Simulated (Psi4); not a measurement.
Run report: BNH3, field calculation

BNH3, multiplicity 2, SMILES B[NH], set up with REMP2/6-31G**, ROHF, sfX2C, in an applied electric field (Psi4 1.11).

The geometry comes from this level: PBE0-D4/def2-TZVP (4 decimals).

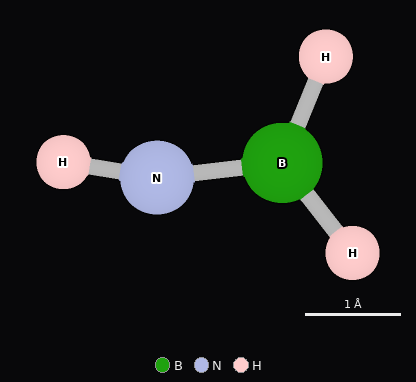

*The structure as given in the input (ball-and-stick view, seen on its broad side).*

Bond lengths as drawn: B–H 1.20 to 1.21 Å, B–N 1.33 Å and H–N 1.00 Å.

### Input file (run.py)
```python
import psi4
from rdkit import Chem

psi4.set_memory(1600000000)
psi4.set_num_threads(1)
psi4.core.set_output_file('psi4.out', False)

rd = Chem.SDMolSupplier('bh3n.sdf', removeHs=False, sanitize=False)[0]
xyz = rd.GetConformer().GetPositions()
atoms = '\n'.join(f'{a.GetSymbol()} {x:.4f} {y:.4f} {z:.4f}' for a, (x, y, z) in zip(rd.GetAtoms(), xyz))
m = psi4.geometry('0 2\n' + atoms + '\nsymmetry c1\nno_reorient\nno_com')

options = {'reference': 'rohf', 'freeze_core': True, 'cc_type': 'conv', 'perturb_h': True, 'perturb_with': 'dipole', 'perturb_dipole': [0.0, 0.0, 0.005], 'scf_initial_accelerator': 'ediis', 'df_basis_scf': 'cc-pvtz-jkfit', 'screening': 'schwarz', 'relativistic': 'x2c'}
psi4.set_options(options)

energy_value = psi4.energy("remp2/6-31G**", molecule=m)
print('E =', round(energy_value, 9))
```

### File bh3n.sdf
```

     RDKit          3D

  5  4  0  0  0  0  0  0  0  0999 V2000
   -0.3108   -0.3701   -0.0916 B   0  0  0  0  0  0  0  0  0  0  0  0
    0.5312    0.6552   -0.0198 N   0  0  0  0  0  2  0  0  0  0  0  0
   -0.4148   -1.1074    0.8625 H   0  0  0  0  0  0  0  0  0  0  0  0
   -0.9641   -0.5731   -1.0819 H   0  0  0  0  0  0  0  0  0  0  0  0
    1.2084    1.3217    0.2893 H   0  0  0  0  0  0  0  0  0  0  0  0
  2  1  1  0
  3  1  1  0
  4  1  1  0
  5  2  1  0
M  RAD  1   2   2
M  END
$$$$
```

Run as:
```bash
python run.py
```

### Standard output
```
Traceback (most recent call last):
psi4.driver.p4util.exceptions.ManagedMethodError: Method=remp2 is not available for target derivative level (dertype=0) under conditions CC_TYPE=CONV, REFERENCE=ROHF, FREEZE_CORE=1, QC_MODULE=(auto). See

During handling of the above exception, another exception occurred:

Traceback (most recent call last):
  [frames left out]
psi4.driver.p4util.exceptions.MissingMethodError: Method=remp2 is not available for any derivative level under conditions CC_TYPE=CONV, REFERENCE=ROHF, FREEZE_CORE=1, QC_MODULE=(auto). See Or did you mean? ep2 mp2 omp2 oremp2
```

### Outcome

- outcome: refused by the program
- hardware: 1 thread of AMD EPYC (Zen 3), 24 GiB of memory available, shared host

Settings chosen away from the usual ones: scf_initial_accelerator set to ediis; df_basis_scf set to cc-pvtz-jkfit; screening set to schwarz. The program refused the input: “psi4.driver.p4util.exceptions.MissingMethodError: Method=remp2 is not available for any derivative level under conditions CC_TYPE=CONV, REFERENCE=ROHF, FREEZE_CORE=1, QC_MODULE=(auto). See Or did you mean? ep2 mp2 omp2 oremp2”

Timing: the Psi4 run behind this (5 atoms in its input) lasted 1.3 s of wall time on one thread of AMD EPYC 7B13 (Zen 3). The machine was shared with other jobs.
